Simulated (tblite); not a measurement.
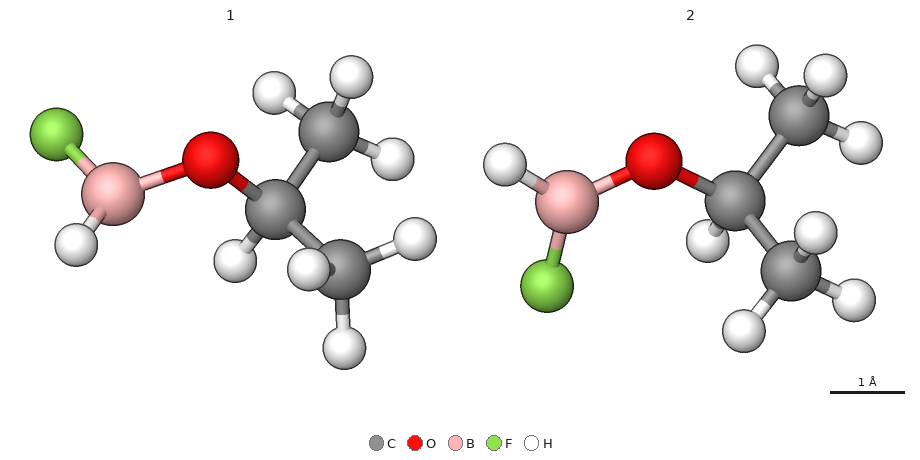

Two geometries of C3H8BFO, drawn at one scale. One is the start of a relaxation, the other its converged end. A ball-and-stick model, seen from a free direction.

Computed with GFN2-xTB geometry optimisation, gas phase in tblite. 

Q: Which of the two is the end point?

A: Structure 2 is the relaxed one. The largest move after the best rigid fit is that of the F atom, 2.16 Å. Largest moves by element: F 2.16 Å, H 1.18 Å, O 0.34 Å, C 0.31 Å, B 0.20 Å. Among the contacts that change: B–O 1.450 → 1.315 Å, B–F 1.442 → 1.339 Å, C–H 1.123 → 1.087 Å, B–H 1.201 → 1.169 Å. Among the angles between lasting bonds that change: C–O–B 107.0° → 124.9°, O–B–H 114.8° → 120.2°, C–C–H 105.0° → 109.8°. Among other motions, groups turn about B–O by about 85°, C–C by about 70°, C–O by about 30°. Over 132 geometry steps the energy falls by 39.1 kcal/mol. Cost: 0.94 s on 1 thread of Arm Neoverse N1 (shared host).
